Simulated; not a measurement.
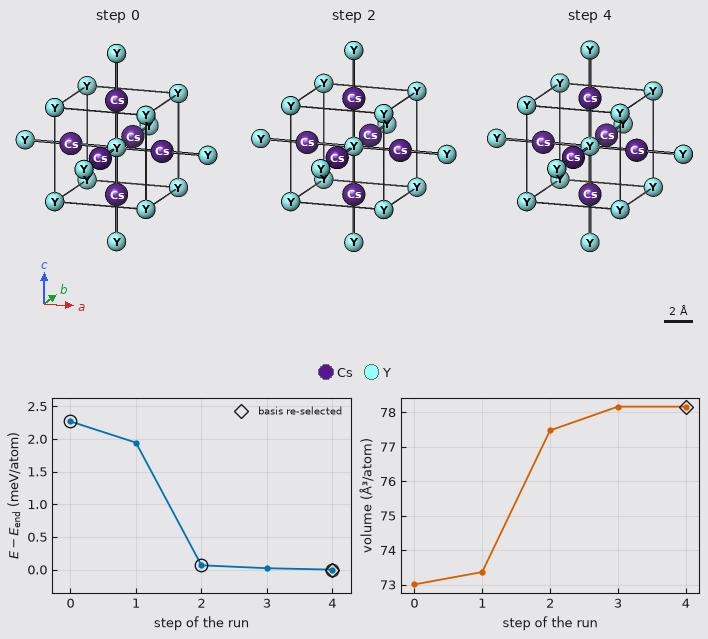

Frames of a relaxation of solid Cs3Y2 (a generated structure, set up in Pm-3m), marked on the history of the run. Style: ball-and-stick. Shown: the cell of the calculation, slightly off an axis.

Theory: DFT PBE, scalar-relativistic, plane waves, PAW.

The input:
```yaml
crystal:
  lattice:
    - [7.1467810055, 0.0, 0.0]
    - [0.0, 7.1467810055, 0.0]
    - [0.0, 0.0, 7.1467810055]
  atoms:
    - { symbol: Cs, position: [0.0, 0.5, 0.5] }
    - { symbol: Cs, position: [0.5, 0.0, 0.5] }
    - { symbol: Cs, position: [0.5, 0.5, 0.0] }
    - { symbol: "Y", position: [0.0, 0.0, 0.0] }
    - { symbol: "Y", position: [0.5, 0.5, 0.5] }
basis:
  ecutwfc: 420
kpoints:
  mp_grid: { grid: [6, 6, 6] }
hamiltonian:
  xc: pbe
scf:
  occupations: { method: gaussian, width: 0.1 }
output:
  forces: true
  stress: true
  eigenvalues: true
relax:
  adjacent_minimum: "off"
  f_tol: 0.01
  max_steps: 80
  cell: { stress_tol: 0.05 }
```

Launched with:
```bash
dft run input.yaml --threads 1 --pin off --max-ram 2560MiB --backend cpu --events-out ev --progress --plain --runs-dir out
```

> What happens along the run?

No atom moves by more than 0.005 Å relative to the cell. The volume changes by +7.1 %, with a = b = c 7.147 → 7.311 Å (+2.3 %). Some distances before and after: Cs1–Y5 3.573 → 3.656 Å. The space group stays Pm-3m (No. 221). After 3 accepted moves (4 points after the start) the energy has fallen by 2.3 meV per atom. All forces vanish by symmetry, so only the cell relaxes. Pressure: 0.15 GPa at the start and 0.00 GPa at the end. The SCF was repeated once at an unchanged geometry on a basis and grid sized afresh for the cell, which shifted the energy by less than 0.05 meV per atom at most. Cost: 63 s on 1 thread of AMD EPYC 7B13 (Zen 3), with other jobs on the host, peak memory 0.69 GiB. From step 0 to 2: volume +6.1 %, energy −2.2 meV per atom. From step 2 to 4: volume +0.9 %, energy −0.1 meV per atom.
